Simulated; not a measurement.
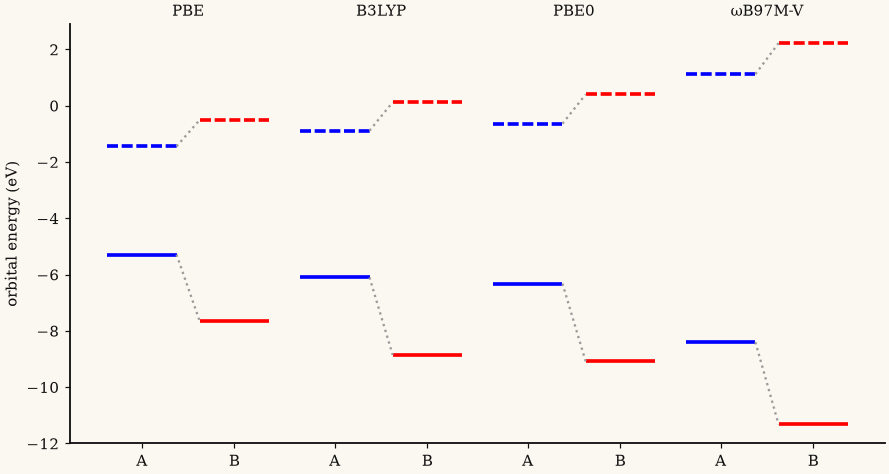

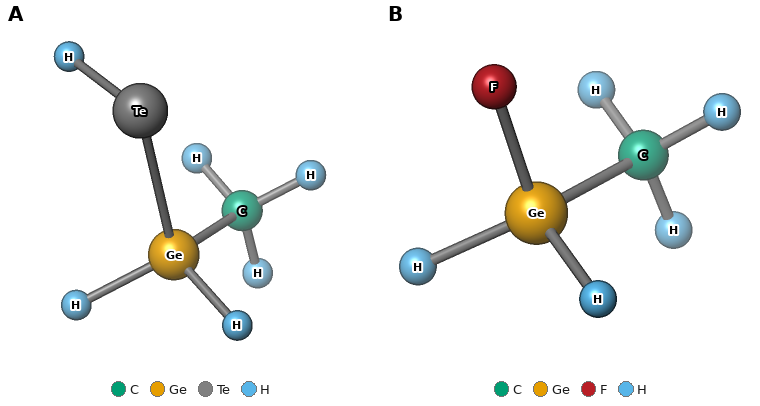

One change: A, CH₆GeTe (SMILES [CH3][GeH2][TeH]), becomes B, CH₅FGe (SMILES [CH3][GeH2][F]). TeH on Ge is replaced by F. HOMO (solid) and LUMO (dashed) computed in def2-TZVPP at PBE0-D4/def2-TZVP geometries, both minima by their frequencies, gas phase. Empty levels above zero depend strongly on the basis.

What does the change do to HOMO and LUMO?

PBE: the HOMO falls by 2.37 eV, the LUMO rises by 0.94 eV, and the separation goes from 3.85 to 7.15 eV. B3LYP: the HOMO falls by 2.75 eV, the LUMO rises by 1.01 eV, and the separation goes from 5.22 to 8.98 eV. PBE0: the HOMO falls by 2.76 eV, the LUMO rises by 1.04 eV, and the separation goes from 5.68 to 9.48 eV. ωB97M-V: the HOMO falls by 2.92 eV, the LUMO rises by 1.10 eV, and the separation goes from 9.52 to 13.55 eV.

Do the functionals agree on the effect?

They agree on the direction for both levels; the HOMO shift lies between −2.92 and −2.37 eV and the LUMO shift between 0.94 and 1.10 eV, while the separations themselves differ by up to 6.4 eV between functionals.

Known limits of this run: core potentials past krypton; spin-orbit coupling is left out, and with Te it can shift these values.
